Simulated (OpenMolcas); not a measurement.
# TPSS0/def2-SVP run of SOF2 (thionyl fluoride)

Aim: the vertical electron affinity of SOF2 (thionyl fluoride) at TPSS0/def2-SVP, from 2 runs. 

The results are computed with OpenMolcas 26.06.

### Step 1. The molecule

The species is SOF2 (4 atoms), meant as a singlet with charge 0. SMILES: `O=S(F)F`. The shape is that of a PBE0-D4/def2-TZVP optimisation.

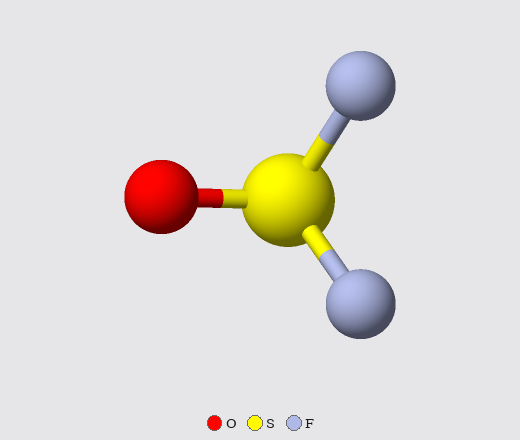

Viewed from a chosen angle; oxygen red, sulfur yellow, fluorine light blue.

### Step 2. The energy at TPSS0/def2-SVP

File job.input:

```
&GATEWAY
BASLIB = $CurrDir
COORD
4
angstrom
O        0.932400       0.066600      -1.017800
S       -0.151300      -0.426200      -0.245700
F       -1.124400       0.804200       0.000400
F        0.343300      -0.444600       1.263100
BASIS = def2-SVP
GROUP = NoSym
&SEWARD
&SCF
KSDFT = HYB_MGGA_XC_TPSS0
PRORBITALS = 1 1
```

The basis set def2-SVP is read from a file made from the Basis Set Exchange's data (not shown).

Command:

```bash
$ export MOLCAS_MEM=1860
$ pymolcas job.input > job.log
```

Standard output:

```text
--- Start Module: gateway ---
[...]
--- Stop Module: gateway /rc=_RC_ALL_IS_WELL_ ---
--- Start Module: seward ---
[...]
      Basis functions           60
--- Stop Module: seward /rc=_RC_ALL_IS_WELL_ ---
[...]
--- Start Module: scf ---
[...]
       Convergence after  13 Iterations
[...]
::    Total KS-DFT energy                            -672.6527086632
[...]
      Total spin, S                                     0.0000000000
[...]
      Total electronic charge=   42.000000
      Total            charge=   -0.000000
[...]
      Dipole Moment (debye):
      Origin of the operator (angstrom)=   -0.0554   -0.0666   -0.0015
                   X= -1.1504E+00               Y= -1.3833E+00               Z= -3.1382E-02           Total=  1.7994E+00
      Quadrupole Moment (debye*angstrom):
[...]
--- Stop Module: scf /rc=_RC_ALL_IS_WELL_ ---
[...]
```

Wall time 5.7 s (1 thread of Arm Neoverse V1, shared host); peak memory 0.39 GiB.

### Step 3. The doublet anion at the same level

File job.inp:

```
* F2OS Kohn-Sham DFT

&GATEWAY
  BASLIB=$CurrDir
  COORD
  4
  angstrom
  O        0.932400       0.066600      -1.017800
  S       -0.151300      -0.426200      -0.245700
  F       -1.124400       0.804200       0.000400
  F        0.343300      -0.444600       1.263100
  BASIS=def2-SVP
  GROUP=NoSym

&SEWARD

&SCF
  UHF
  CHARGE=-1
  SPIN=2
  KSDFT=HYB_MGGA_XC_TPSS0
  PRORBITALS=1 1
```

The basis set def2-SVP is read from a file made from the Basis Set Exchange's data (not shown).

Command:

```bash
$ export MOLCAS_MEM=1860
$ pymolcas job.inp > job.log
```

Standard output:

```text
--- Start Module: gateway ---
[...]
--- Stop Module: gateway /rc=_RC_ALL_IS_WELL_ ---
--- Start Module: seward ---
[...]
      Basis functions           60
--- Stop Module: seward /rc=_RC_ALL_IS_WELL_ ---
[...]
--- Start Module: scf ---
[...]
       Convergence after  16 Iterations
[...]
::    Total KS-DFT energy                            -672.5804156646
[...]
      Total spin, S                                     0.5022145279
[...]
      Total electronic charge=   43.000000
      Total            charge=   -1.000000
[...]
      Dipole Moment (debye):
      Origin of the operator (angstrom)=   -0.0554   -0.0666   -0.0015
                   X= -1.2308E+00               Y= -1.2769E-01               Z=  1.3040E+00           Total=  1.7976E+00
      Center of Charge (angstrom)
[...]
--- Stop Module: scf /rc=_RC_ALL_IS_WELL_ ---
[...]
```

Run time: 9 s. Hardware: 1 thread of Arm Neoverse V1, shared host; peak memory 0.39 GiB.

### Step 4. What came out

At TPSS0/def2-SVP:

```
                                         quantity          value
                       singlet SOF2: total energy  -672.65271 Eh
                      singlet SOF2: dipole moment         1.80 D
                        singlet SOF2: HOMO energy       -9.61 eV
                        singlet SOF2: LUMO energy       -0.82 eV
                      singlet SOF2: HOMO–LUMO gap        8.79 eV
                      doublet anion: total energy  -672.58042 Eh
doublet anion: HOMO energy (highest over α and β)        4.82 eV
 doublet anion: LUMO energy (lowest over α and β)        8.79 eV
                              doublet anion: ⟨S²⟩          0.754
vertical electron affinity (to the doublet anion)      -1.967 eV
```

This program's gradients are faulty for this kind of reference, so any forces in the log (doublet anion) can't be trusted; the energy can. The anion lies 1.97 eV (45 kcal/mol) above the neutral: the electron isn't bound at this level, and such a value depends on the basis. Without diffuse functions anions come out too high. Mulliken charges (singlet SOF2) run from -0.43 on O1 to +1.09 on S2. The HOMO (doublet anion) lies at positive energy, 4.82 eV; only total energies tell whether the electron is bound.
